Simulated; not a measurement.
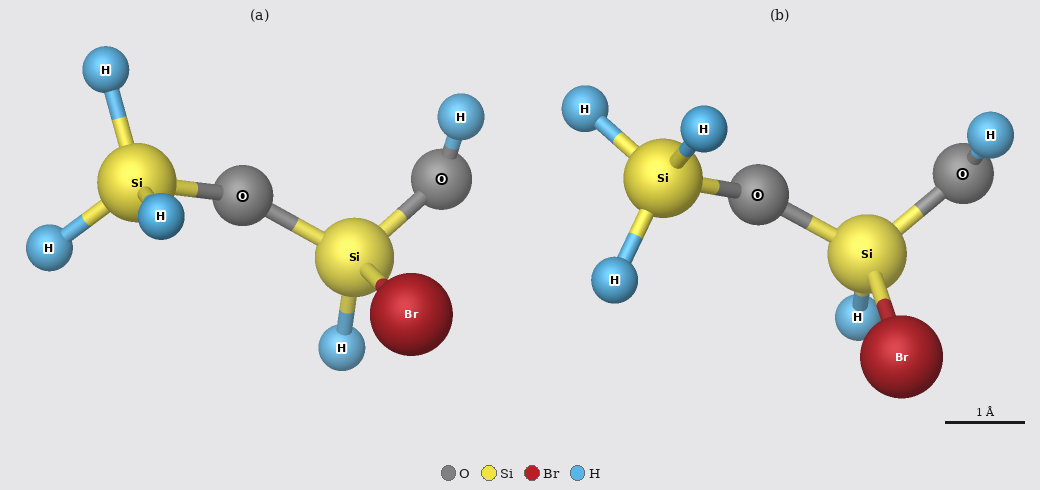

The structure of Si2H5O2Br before (left) and after (right) a relaxation, at one scale.

Style: ball-and-stick. Shown at a tilt.

The start comes from PBE-D4/def2-SVP.

All numbers below come from RKS PBE0-D4/def2-TZVP. (force threshold 0.005 eV/Å; at most 150 steps)

### Summarise the run.

The largest move after the best rigid fit is that of an H atom, 1.17 Å. Largest moves by element: H 1.17 Å, Br 0.78 Å, O 0.34 Å, Si 0.17 Å. Near-neighbour distances that change, for instance: O–Si 1.656 → 1.616 Å, O–Si 1.682 → 1.645 Å, Br–Si 2.250 → 2.228 Å, H–Si 1.487 → 1.468 Å. Bond angles that change, for instance: Si–O–H 116.7° → 119.3°. Among other motions, groups turn about O–Si by about 40°, O–Si by about 25°. The energy falls by 2.39 kcal/mol in 64 accepted moves (72 points after the start). Largest force component: 0.83 eV/Å at the start, 0.0032 eV/Å at the end. The line search rejected the trial steps at points 31, 32, 35, 37, 51, 52, 66, 68 of the run, counted from 0. The forces were under the threshold at step 33 (counted from 0), but the run went on from there.

Time and hardware: a run of the PBE0-D4/def2-TZVP relaxation behind this (10 atoms in its input) took 4.5 min (wall time) on 4 threads of AMD EPYC 7B13. The command was `dft run in.yaml --threads 4 --pin off --events-out ev --progress --plain --max-ram 10444MiB`. The host was shared with other jobs. The program was a development build.
